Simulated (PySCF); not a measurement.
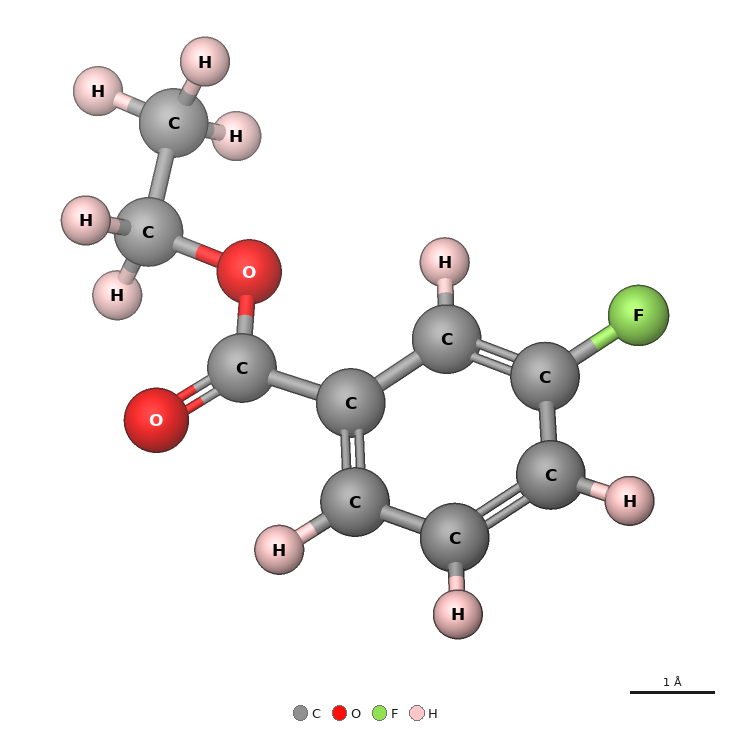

Depth is shown by fading: the farther an atom, the more it takes the colour of the background. Computed geometry: GFN2-xTB optimisation. No frequency run is at hand to confirm it as a minimum. Masses are those of the most abundant isotopes; constants are for the rigid equilibrium geometry.

**Classify the rotor and give the rotational constants (MHz).**

An asymmetric top (Cs): A = 1726, B = 532, C = 409 MHz. Ray's parameter κ is −0.81, nearer the prolate limit.

Timing: the PBE0/pcSseg-1 NMR shielding run behind this (21 atoms in its input) took 64 s (wall time) on one thread (processor not recorded).
